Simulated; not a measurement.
## Simulated STM of Pb(111)-(2x2)-Cl, bridge site

What would an STM show on Pb(111)-(2x2)-Cl, bridge site at several biases?

Main program and level: unnamed code; plane-wave DFT, PBE, built-in PAW, in the first sound run; inputs show where later runs differ.

### Step 1. Set-up

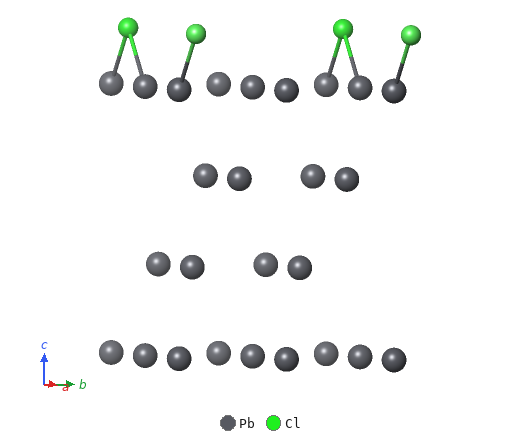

The starting structure, seen from the side, with the c axis up (lead dark grey, chlorine green). Some periodic images of atoms are drawn too.

The cell holds 17 atoms: 16 Pb and 1 Cl. Cell: a = 7.000 Å, b = 7.000 Å, c = 27.399 Å, α = 90.0°, β = 90.0°, γ = 60.0°. Vacuum lies along c.

### Step 2. Relaxing the slab

The structure is relaxed first, because levels and dipoles at a surface follow the positions of the outer atoms.

File input.yaml:

```yaml
crystal:
  lattice:
    - [7.0003571337, 0.0, 0.0]
    - [3.5001785669, 6.0624871134, 0.0]
    - [0.0, 0.0, 27.3994673425]
  atoms:
    - { symbol: Pb, position: [0.0, 0.0, 0.3102250089] }
    - { symbol: Pb, position: [0.0, 0.5, 0.3102250089] }
    - { symbol: Pb, position: [0.5, 0.0, 0.3102250089] }
    - { symbol: Pb, position: [0.5, 0.5, 0.3102250089] }
    - { symbol: Pb, position: [0.16666667, 0.16666667, 0.4145293662] }
    - { symbol: Pb, position: [0.16666667, 0.66666667, 0.4145293662] }
    - { symbol: Pb, position: [0.66666667, 0.16666667, 0.4145293662] }
    - { symbol: Pb, position: [0.66666667, 0.66666667, 0.4145293662] }
    - { symbol: Pb, position: [0.33333333, 0.33333333, 0.5188337236] }
    - { symbol: Pb, position: [0.33333333, 0.83333333, 0.5188337236] }
    - { symbol: Pb, position: [0.83333333, 0.33333333, 0.5188337236] }
    - { symbol: Pb, position: [0.83333333, 0.83333333, 0.5188337236] }
    - { symbol: Pb, position: [0.0, 0.0, 0.6231380809] }
    - { symbol: Pb, position: [0.0, 0.5, 0.6231380809] }
    - { symbol: Pb, position: [0.5, 0.0, 0.6231380809] }
    - { symbol: Pb, position: [0.5, 0.5, 0.6231380809] }
    - { symbol: Cl, position: [0.25, 0.0, 0.6897749911] }
kpoints:
  mp_grid: { grid: [5, 5, 1] }
hamiltonian:
  xc: pbe
scf:
  occupations: { method: fermi_dirac, width: 0.1 }
  convergence: { dr2_threshold: 1.0e-08 }
efield:
  axis: 3
  dipole_correction: true
  ramp_position: 0.97
  ramp_width: 0.06
relax:
  f_tol: 0.015
  max_steps: 90
  constraints: [{ sites: [0, 1, 2, 3, 4, 5, 6, 7] }]
output:
  write_potential: true
  write_density: true
  volumetric_format: npy
```

On the command line:

```console
> dft run input.yaml --threads 4 --pin off --max-ram 12288MiB --backend cpu --events-out ev --progress --plain --runs-dir out
```

Numbers of over 12 decimals in the logs are rounded to 6 here.

Output:

```text
Engine: dft, x86_64-unknown-linux-gnu
Pseudopotentials: kind: paw
Pseudopotential: Pb, paw, valence charge 14, recommended cutoff 420 eV (normal), Pb.paw
Pseudopotential: Cl, paw, valence charge 7, recommended cutoff 420 eV (normal), Cl.paw
Functional definition: PBE
  parameter kappa = 0.804
  parameter beta = 0.066725
  exchange = pbe_x(kappa = kappa, mu = beta*pi^2/3)
  correlation = pbe_c(beta = beta)
Crystal: 17 atoms, lattice volume = 1162.822 Å³
Basis set: ecut = 420 eV, 22765 PW (Γ), exchange–correlation on 96×96×384 points (8 copies of the dense FFT grid, shifted against one another)
Bands: 139, of which v1, the nominal top of the filled ones, is band 116 counted from 1 (115 counted from 0)
Symmetry: 2 space group operations
Space group: Cm (ITA 8), of the structure as read, at distance tolerance 1.1e-4 Å
k-points: 9 of 25 (time reversal used)
Non-local potential: Pb, projectors of the file, l = 0: 2, l = 1: 2, l = 2: 2, l = 3: 2
Non-local potential: Cl, projectors of the file, l = 0: 2, l = 1: 2, l = 2: 2
PAW form: soft (Blöchl's): semilocal exchange-correlation on the pseudo side does not see the compensation charge
PAW one-centre angular grid: Pb, 590 points (default); XC on 64 Gauss nodes
PAW one-centre angular grid: Cl, 110 points (default); XC on 64 Gauss nodes
Initial density: superposition of atomic densities (neutral atoms: chi_scale 0, normalization atom), corrected by the library's trained network
Initial wavefunctions: pseudopotential atomic-orbital guess
Functional: x = pbe(κ = 0.804, μ = 0.219515), c = pbe(β = 0.066725)
SCF iter   1: F=—  HF=-191581.553185 eV  |F-HF|=—  |Δ(HF+E_count)|=         —  Δρ=1.27e-3  dr2=5.19e-1  ethr=1.77e-3  p=-0.056 e·Å  D=-8.79e-3 V/Å  ΔV_dip=0.24 eV  dr2_dipole=3.10e-1  V_vac-E_F(+/−)=4.00/3.76 eV  ⟨swp⟩=8.0  Hψ=5732  notcnv=0  defer=7
efield: sawtooth ramp at fractional position 0.9700 (set: `efield.ramp_position`, or a place that a band, a saddle search or an elastic batch's reference lends), width 0.0600; the density the first Hamiltonian is built on has a dipole p = -0.056 e·Å; the dipole correction subtracts the counter field D = -8.79e-3 V/Å, which shifts the + side's vacuum level by +0.24 eV against the − side's; the planar-averaged density in the ramp window peaks in size at 2.3e-5 e/Å³
preconditioner: auto → LDOS  [metal: Δε(μ)=0.040 eV  Ē_g=15.570 eV  σ=0.100 eV  W_gap=0.10  n_scr=168 (ndim 8)  ℏωp=16.6 eV  f_vac=0.525  D(μ)=8.61/eV (n_scr^D=40)  β→1.0]
SCF iter   2: F=—  HF=-191581.540154 eV  |F-HF|=—  |Δ(HF+E_count)|=   1.30e-2  Δρ=6.07e-4  dr2=1.27e-2  ethr=2.24e-4  p=-0.124 e·Å  D=-1.93e-2 V/Å  ΔV_dip=0.53 eV  dr2_dipole=4.85e-3  V_vac-E_F(+/−)=4.27/3.74 eV  ⟨swp⟩=2.3  Hψ=1588  notcnv=0  defer=21
SCF iter   3: F=—  HF=-191581.539127 eV  |F-HF|=—  |Δ(HF+E_count)|=   1.03e-3  Δρ=3.96e-4  dr2=4.12e-3  ethr=5.48e-6  p=-0.104 e·Å  D=-1.62e-2 V/Å  ΔV_dip=0.44 eV  dr2_dipole=7.54e-4  V_vac-E_F(+/−)=4.21/3.77 eV  ⟨swp⟩=2.9  Hψ=2307  notcnv=0  defer=21
SCF iter   4: F=—  HF=-191581.538288 eV  |F-HF|=—  |Δ(HF+E_count)|=   8.38e-4  Δρ=5.37e-5  dr2=8.30e-5  ethr=1.79e-6  p=-0.107 e·Å  D=-1.67e-2 V/Å  ΔV_dip=0.46 eV  dr2_dipole=1.99e-5  V_vac-E_F(+/−)=4.23/3.77 eV  ⟨swp⟩=2.0  Hψ=2264  notcnv=0  defer=21
SCF iter   5: F=—  HF=-191581.538297 eV  |F-HF|=—  |Δ(HF+E_count)|=   8.29e-6  Δρ=2.54e-5  dr2=1.17e-5  ethr=3.59e-8  p=-0.107 e·Å  D=-1.66e-2 V/Å  ΔV_dip=0.45 eV  dr2_dipole=4.06e-9  V_vac-E_F(+/−)=4.23/3.78 eV  ⟨swp⟩=2.0  Hψ=2289  notcnv=0  defer=21
SCF iter   6: F=—  HF=-191581.538854 eV  |F-HF|=—  |Δ(HF+E_count)|=   5.58e-4  Δρ=5.88e-6  dr2=5.71e-7  ethr=5.06e-9  p=-0.106 e·Å  D=-1.66e-2 V/Å  ΔV_dip=0.45 eV  dr2_dipole=1.83e-8  V_vac-E_F(+/−)=4.23/3.78 eV  ⟨swp⟩=2.0  Hψ=2304  notcnv=0  defer=21
SCF iter   7: F=—  HF=-191581.538855 eV  |F-HF|=—  |Δ(HF+E_count)|=   3.04e-7  Δρ=1.59e-6  dr2=4.11e-8  ethr=2.47e-10  p=-0.106 e·Å  D=-1.66e-2 V/Å  ΔV_dip=0.45 eV  dr2_dipole=5.70e-10  V_vac-E_F(+/−)=4.23/3.78 eV  ⟨swp⟩=2.1  Hψ=2286  notcnv=0  defer=21
SCF iter   8: F=-191581.538855 eV  HF=-191581.538855 eV  |F-HF|=1.01e-8  |Δ(HF+E_count)|=   4.49e-8  Δρ=5.76e-7  dr2=5.25e-9  ethr=4.33e-12  p=-0.106 e·Å  D=-1.66e-2 V/Å  ΔV_dip=0.45 eV  dr2_dipole=3.55e-11  V_vac-E_F(+/−)=4.23/3.78 eV  ⟨swp⟩=10.4  Hψ=9378  notcnv=0
SCF 1 converged in 8 iterations: F = -191581.538855 eV  dr2 = 5.25e-9
  greatest PAW one-centre occupation: 0.980 electrons in one spin orbital (limit 2), on the Pb atom at site 12 (counted from 0), in its partial waves of l = 2
relax step   1: F+E_penalty+E_count = -191581.53885466 eV  Δ(F+E_penalty+E_count) = +0.000e0 eV  max|allowed force component| = 3.046e0 eV/Å  Δτ_max = 0.0000 Å  (8 SCF iters, accepted)
Initial density: handed on by an earlier stage of this run
Initial wavefunctions: those handed on with the density
iter 1 solved again at ethr=2.10e-4 eV; its pass at ethr=3.10e-3 eV (dr2=4.86e-1 eV) is discarded
SCF iter   1: F=—  HF=-191582.134086 eV  |F-HF|=—  |Δ(HF+E_count)|=         —  Δρ=2.26e-3  dr2=4.91e-1  ethr=2.10e-4  p=-0.106 e·Å  D=-1.66e-2 V/Å  ΔV_dip=0.45 eV  dr2_dipole=2.28e-1  V_vac-E_F(+/−)=4.26/3.81 eV  ⟨swp⟩=1.0  Hψ=5139  notcnv=0  defer=29
efield: sawtooth ramp at fractional position 0.9700 (set: `efield.ramp_position`, or a place that a band, a saddle search or an elastic batch's reference lends), width 0.0600; the density the first Hamiltonian is built on has a dipole p = -0.106 e·Å; the dipole correction subtracts the counter field D = -1.66e-2 V/Å, which shifts the + side's vacuum level by +0.45 eV against the − side's; the planar-averaged density in the ramp window peaks in size at 1.9e-7 e/Å³
preconditioner: auto → LDOS  [metal: Δε(μ)=0.034 eV  Ē_g=15.538 eV  σ=0.100 eV  W_gap=0.08  n_scr=168 (ndim 8)  ℏωp=16.6 eV  f_vac=0.524  D(μ)=8.91/eV (n_scr^D=40)  β→1.0]
SCF iter   2: F=—  HF=-191582.076546 eV  |F-HF|=—  |Δ(HF+E_count)|=   5.75e-2  Δρ=1.66e-3  dr2=5.78e-2  ethr=2.10e-4  p=-0.244 e·Å  D=-3.80e-2 V/Å  ΔV_dip=1.04 eV  dr2_dipole=7.91e-3  V_vac-E_F(+/−)=4.82/3.78 eV  ⟨swp⟩=2.1  Hψ=1723  notcnv=0  defer=29
SCF iter   3: F=—  HF=-191582.064171 eV  |F-HF|=—  |Δ(HF+E_count)|=   1.24e-2  Δρ=5.95e-4  dr2=7.36e-3  ethr=2.50e-5  p=-0.214 e·Å  D=-3.33e-2 V/Å  ΔV_dip=0.91 eV  dr2_dipole=5.29e-4  V_vac-E_F(+/−)=4.70/3.79 eV  ⟨swp⟩=2.0  Hψ=2537  notcnv=0  defer=31
SCF iter   4: F=—  HF=-191582.062152 eV  |F-HF|=—  |Δ(HF+E_count)|=   2.02e-3  Δρ=7.85e-5  dr2=1.57e-4  ethr=3.19e-6  p=-0.225 e·Å  D=-3.51e-2 V/Å  ΔV_dip=0.96 eV  dr2_dipole=4.51e-6  V_vac-E_F(+/−)=4.75/3.79 eV  ⟨swp⟩=2.3  Hψ=2270  notcnv=0  defer=31
[...]
SCF iter   8: F=-191582.170976 eV  HF=-191582.170976 eV  |F-HF|=2.53e-9  |Δ(HF+E_count)|=   3.06e-8  Δρ=4.80e-7  dr2=5.40e-9  ethr=4.33e-12  p=-0.286 e·Å  D=-4.45e-2 V/Å  ΔV_dip=1.22 eV  dr2_dipole=1.10e-9  V_vac-E_F(+/−)=5.02/3.80 eV  ⟨swp⟩=10.3  Hψ=9326  notcnv=0
SCF 3 converged in 8 iterations: F = -191582.170976 eV  dr2 = 5.40e-9
relax step   3: F+E_penalty+E_count = -191582.17097581 eV  Δ(F+E_penalty+E_count) = -1.083e-1 eV  max|allowed force component| = 2.915e-1 eV/Å  Δτ_max = 0.1916 Å  (8 SCF iters, accepted)
[...]
relax step   4: F+E_penalty+E_count = -191582.21746098 eV  Δ(F+E_penalty+E_count) = -4.649e-2 eV  max|allowed force component| = 1.417e-1 eV/Å  Δτ_max = 0.2000 Å  (8 SCF iters, accepted)
[...]
relax step   5: F+E_penalty+E_count = -191582.22799278 eV  Δ(F+E_penalty+E_count) = -1.053e-2 eV  max|allowed force component| = 2.830e-2 eV/Å  Δτ_max = 0.1192 Å  (8 SCF iters, accepted)
SCF iter   1: F=—  HF=-191582.228618 eV  |F-HF|=—  |Δ(HF+E_count)|=         —  Δρ=1.50e-4  dr2=5.92e-4  ethr=5.68e-6  p=-0.328 e·Å  D=-5.11e-2 V/Å  ΔV_dip=1.40 eV  dr2_dipole=1.00e-5  V_vac-E_F(+/−)=5.21/3.81 eV  ⟨swp⟩=3.6  Hψ=3073  notcnv=0  defer=30
efield: sawtooth ramp at fractional position 0.9700 (set: `efield.ramp_position`, or a place that a band, a saddle search or an elastic batch's reference lends), width 0.0600; the density the first Hamiltonian is built on has a dipole p = -0.328 e·Å; the dipole correction subtracts the counter field D = -5.11e-2 V/Å, which shifts the + side's vacuum level by +1.40 eV against the − side's; the planar-averaged density in the ramp window peaks in size at 3.2e-7 e/Å³
preconditioner: auto → LDOS  [metal: Δε(μ)=0.040 eV  Ē_g=15.480 eV  σ=0.100 eV  W_gap=0.10  n_scr=168 (ndim 8)  ℏωp=16.6 eV  f_vac=0.514  D(μ)=9.12/eV (n_scr^D=40)  β→1.0]
SCF iter   2: F=—  HF=-191582.228573 eV  |F-HF|=—  |Δ(HF+E_count)|=   4.56e-5  Δρ=7.45e-5  dr2=1.69e-4  ethr=2.56e-7  p=-0.327 e·Å  D=-5.09e-2 V/Å  ΔV_dip=1.40 eV  dr2_dipole=3.66e-5  V_vac-E_F(+/−)=5.21/3.81 eV  ⟨swp⟩=2.0  Hψ=2486  notcnv=0  defer=30
SCF iter   3: F=—  HF=-191582.228557 eV  |F-HF|=—  |Δ(HF+E_count)|=   1.55e-5  Δρ=3.78e-5  dr2=2.81e-5  ethr=7.33e-8  p=-0.327 e·Å  D=-5.08e-2 V/Å  ΔV_dip=1.39 eV  dr2_dipole=9.12e-7  V_vac-E_F(+/−)=5.20/3.81 eV  ⟨swp⟩=2.0  Hψ=2271  notcnv=0  defer=30
SCF iter   4: F=—  HF=-191582.228535 eV  |F-HF|=—  |Δ(HF+E_count)|=   2.21e-5  Δρ=6.37e-6  dr2=7.13e-7  ethr=1.22e-8  p=-0.327 e·Å  D=-5.09e-2 V/Å  ΔV_dip=1.39 eV  dr2_dipole=1.20e-8  V_vac-E_F(+/−)=5.21/3.81 eV  ⟨swp⟩=2.9  Hψ=2307  notcnv=0  defer=30
SCF iter   5: F=—  HF=-191582.229106 eV  |F-HF|=—  |Δ(HF+E_count)|=   5.70e-4  Δρ=2.59e-6  dr2=1.44e-7  ethr=3.09e-10  p=-0.327 e·Å  D=-5.09e-2 V/Å  ΔV_dip=1.39 eV  dr2_dipole=1.16e-8  V_vac-E_F(+/−)=5.21/3.81 eV  ⟨swp⟩=3.0  Hψ=2383  notcnv=0  defer=30
SCF iter   6: F=-191582.229106 eV  HF=-191582.229106 eV  |F-HF|=1.01e-8  |Δ(HF+E_count)|=   1.43e-8  Δρ=6.83e-7  dr2=8.83e-9  ethr=4.33e-12  p=-0.327 e·Å  D=-5.09e-2 V/Å  ΔV_dip=1.39 eV  dr2_dipole=7.46e-10  V_vac-E_F(+/−)=5.21/3.81 eV  ⟨swp⟩=8.0  Hψ=9487  notcnv=0
SCF 6 converged in 6 iterations: F = -191582.229106 eV  dr2 = 8.83e-9
relax step   6: F+E_penalty+E_count = -191582.22910569 eV  Δ(F+E_penalty+E_count) = -1.113e-3 eV  max|allowed force component| = 4.837e-3 eV/Å  Δτ_max = 0.0222 Å  (6 SCF iters, accepted)
NSCF: frozen V_eff on 9 k-points
the band table was solved once a step of the walk had ended and its energy, with any forces and stress, was formed, with the checks that follow a solve (5798 applications of the Hamiltonian). They found nothing against the state; the energy, forces and stress were not computed again (output.eigenvalues in the input reference)
SCF converged after 6 iterations
Free energy (F): -191582.229106 eV
Harris-Foulkes:  -191582.229106 eV  (|F-HF|=1.01e-8)
Internal energy: -191581.932663 eV  (E = F + TS)
E sigma→0 (E₀):  -191582.080884 eV
Entropy (-TS):   -0.296443 eV (-17.438 meV/atom)
Fermi energy:    2.124993 eV
Dipole field:    D = -0.050877 V/Å  (p = -0.326946 e·Å, saw-weighted, corrected)
Work function:   Φ+ = 5.2050 eV   Φ− = 3.8110 eV
Levels:          The Fermi level and band energies are counted from a zero that moves with the ramp; work functions are not
--- Per-component energies (eV) ---
  E_band       = -2582.810311
  E_kinetic    = 4773.741022
  E_local      = -182280.755535  (includes V_loc(G=0)·N_el)
  E_nonlocal   = 5620.984913
  E_hartree    = 88446.905204
  E_xc         = -3634.323298
  E_vxc        = -2234.370959  (∫ρ·V_xc dr)
  E_paw        = -167145.888288  (= ΣΔE_a)
  E_vpaw       = -5348.862259  (= ΣTr[D̂ρ^β])
  E_aug_tail   = 0.000861  (compensation charges beyond the density's cutoff)
  E_efield     = 0.008317  (sawtooth field / dipole correction)
  E_vefield    = -7.358455  (∫n·V_field dr)
  E_ewald      = 62637.394142
  E_smearing   = -0.296443  (= −TS)
  E_closure    = -0.000000  (closes the sum)
  Σ components = -191582.229106   (vs F -191582.229106, Δ=0.00e0)
--- Forces (eV/Å), atoms counted from 1 ---
  atom   1  Pb     0.02727494     0.02938779     0.05956051
  atom   2  Pb    -0.00000000    -0.02345999     0.03014208
  atom   3  Pb    -0.02727494     0.02938779     0.05956051
  atom   4  Pb    -0.00000000    -0.02129192     0.01292419
  atom   5  Pb    -0.00000000    -0.01729205    -0.08225994
  atom   6  Pb     0.01244566    -0.01834848    -0.02066750
  atom   7  Pb     0.00000000     0.04421975    -0.04353126
  atom   8  Pb    -0.01244566    -0.01834848    -0.02066750
  atom   9  Pb    -0.00067485    -0.00033412     0.00075744
  atom  10  Pb    -0.00000000    -0.00483686    -0.00148951
  atom  11  Pb     0.00067485    -0.00033412     0.00075744
  atom  12  Pb    -0.00000000    -0.00164503    -0.00011224
  atom  13  Pb     0.00133924     0.00137633     0.00339391
  atom  14  Pb    -0.00000000    -0.00216264     0.00021950
  atom  15  Pb    -0.00133924     0.00137633     0.00339391
  atom  16  Pb     0.00000000     0.00086516     0.00194582
  atom  17  Cl     0.00000000     0.00143915    -0.00393413
  max |Σ_I F_I| component: 6.77e-6 eV/Å
--- Band table (eV; the first three rows and the last of 9) ---
  k-point 0: bands = [... 112 lower, 0.2619, 1.0548, 2.9110, 3.0238, 3.0987, 3.1824, 3.3315, 3.3583, ... 19 higher]
  k-point 1: bands = [... 112 lower, 1.0036, 1.2710, 1.9740, 2.5514, 2.6406, 3.3202, 3.4698, 3.5596, ... 19 higher]
  k-point 2: bands = [... 112 lower, 1.5852, 1.8157, 1.8531, 2.1562, 2.6112, 2.6422, 2.7715, 2.9440, ... 19 higher]
  k-point 8: bands = [... 112 lower, 1.5975, 1.7492, 2.0803, 2.1798, 2.2734, 2.3822, 2.5158, 2.7164, ... 19 higher]
--- Relaxed structure (6 steps of the walk, 6 accepted, 0 SCFs on fresh bases) ---
  F+E_penalty+E_count = -191582.22910569 eV   max|allowed force component| = 4.837e-3 eV/Å
  atoms:
    - { symbol: Pb, position: [0.0, 0.0, 0.3102250089] }
    - { symbol: Pb, position: [5.551115123125783e-17, 0.5, 0.3102250089] }
    - { symbol: Pb, position: [0.5, 0, 0.3102250089] }
    - { symbol: Pb, position: [0.5, 0.5, 0.3102250089] }
    - { symbol: Pb, position: [0.166666665, 0.166667, 0.414529] }
    - { symbol: Pb, position: [0.166666665, 0.66666667, 0.414529] }
    - { symbol: Pb, position: [0.666667, 0.166667, 0.414529] }
    - { symbol: Pb, position: [0.666667, 0.66666667, 0.414529] }
    - { symbol: Pb, position: [0.337294, 0.334256, 0.523609] }
    - { symbol: Pb, position: [0.331309, 0.837382, 0.525732] }
    - { symbol: Pb, position: [0.828450, 0.334256, 0.523609] }
    - { symbol: Pb, position: [0.837523, 0.824954, 0.521338] }
    - { symbol: Pb, position: [0.00185813, -0.00458414, 0.633619] }
    - { symbol: Pb, position: [-0.00116915, 0.502338, 0.625663] }
    - { symbol: Pb, position: [0.502726, -0.00458414, 0.633619] }
    - { symbol: Pb, position: [0.504431, 0.491138, 0.628005] }
    - { symbol: Cl, position: [0.248197, 0.00360521, 0.715788] }
```

The job ended after 2.3 min (4 threads of AMD EPYC 9R14 (Zen 4), shared host; peak memory 3.5 GiB; 8.9 min of CPU time).

This run has no spin polarisation although its electron count is odd.

Step by step:

```csv
step,energy less that of the first step (eV),largest force component (eV/Å)
1,0.0000,3.0463
2,-0.5239,0.8800
3,-0.6321,0.2915
4,-0.6786,0.1417
5,-0.6891,0.0283
6,-0.6903,0.0048
```

The run keeps the 2 symmetry operations that it works with, so distortions that break them were not tested.

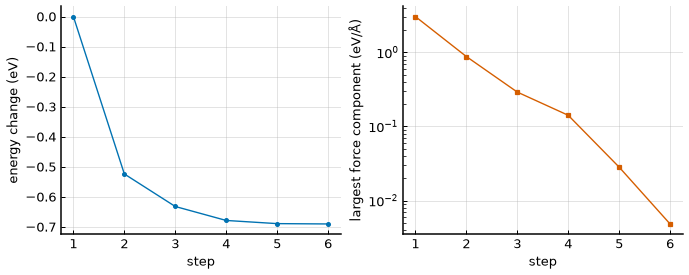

Energy and largest force along the relaxation.

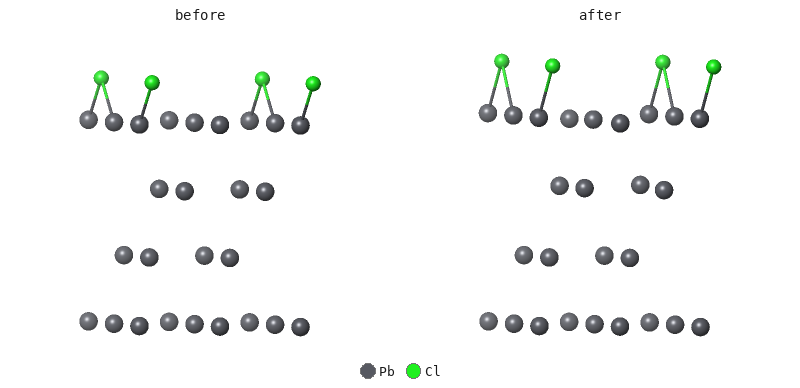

Before and after, at one scale.

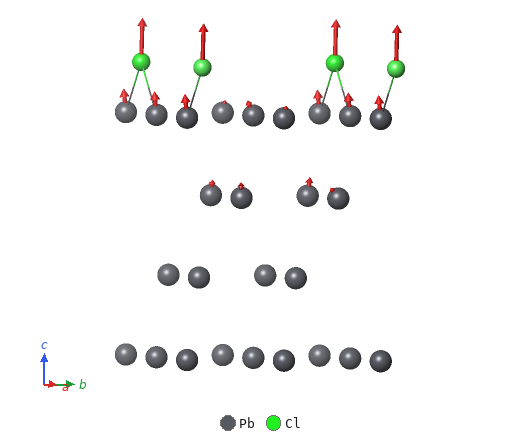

Displacements in the relaxation, exaggerated; the longest in the cell stands for 0.71 Å. Some periodic images of atoms are drawn too.

The atoms that moved most (Å):

```csv
atom,dx,dy,dz,length
Cl17,0.000,0.022,0.713,0.713
Pb15,0.003,-0.028,0.287,0.289
Pb13,-0.003,-0.028,0.287,0.289
Pb10,0.000,0.025,0.189,0.191
Pb16,0.000,-0.054,0.133,0.144
Pb9,0.031,0.006,0.131,0.135
Pb11,-0.031,0.006,0.131,0.135
Pb12,0.000,-0.051,0.069,0.085
```

The relaxed structure:

```cif
data_structure
_symmetry_space_group_name_H-M 'P 1'
_symmetry_Int_Tables_number 1
_cell_length_a 7.0004
_cell_length_b 7.0004
_cell_length_c 27.3995
_cell_angle_alpha 90.000
_cell_angle_beta 90.000
_cell_angle_gamma 60.000
_cell_volume 1162.82
loop_
_atom_site_label
_atom_site_type_symbol
_atom_site_fract_x
_atom_site_fract_y
_atom_site_fract_z
_atom_site_occupancy
Pb1 Pb 0.00000 0.00000 0.31023 1
Pb2 Pb 0.00000 0.50000 0.31023 1
Pb3 Pb 0.50000 0.00000 0.31023 1
Pb4 Pb 0.50000 0.50000 0.31023 1
Pb5 Pb 0.16667 0.16667 0.41453 1
Pb6 Pb 0.16667 0.66667 0.41453 1
Pb7 Pb 0.66667 0.16667 0.41453 1
Pb8 Pb 0.66667 0.66667 0.41453 1
Pb9 Pb 0.33729 0.33426 0.52361 1
Pb10 Pb 0.33131 0.83738 0.52573 1
Pb11 Pb 0.82845 0.33426 0.52361 1
Pb12 Pb 0.83752 0.82495 0.52134 1
Pb13 Pb 0.00186 0.99542 0.63362 1
Pb14 Pb 0.99883 0.50234 0.62566 1
Pb15 Pb 0.50273 0.99542 0.63362 1
Pb16 Pb 0.50443 0.49114 0.62800 1
Cl17 Cl 0.24820 0.00361 0.71579 1
```

This step gave:

- energy at zero smearing: -191582.0809 eV
- work function, upper face: 5.205 eV
- work function, lower face: 3.811 eV
- dipole along the normal: -0.3269 e·Å
- step between the vacuum levels: 1.394 eV

The relaxation took 6 steps and lowered the energy by 0.69 eV; the largest force on the free atoms ends at 0.0048 eV/Å.

The work function of the upper face is 5.20 eV.

[end of part 1 of 3]

[Logs are printed without paths, hosts, clocks, repeated set-up lines and the standing remarks that a program may print on its own settings, such as how far it seeks lower states.]

[Hosts, paths, dates, database ids (printed as entryN), source tags and the programs' standing remarks are cut or masked in the printed files.]
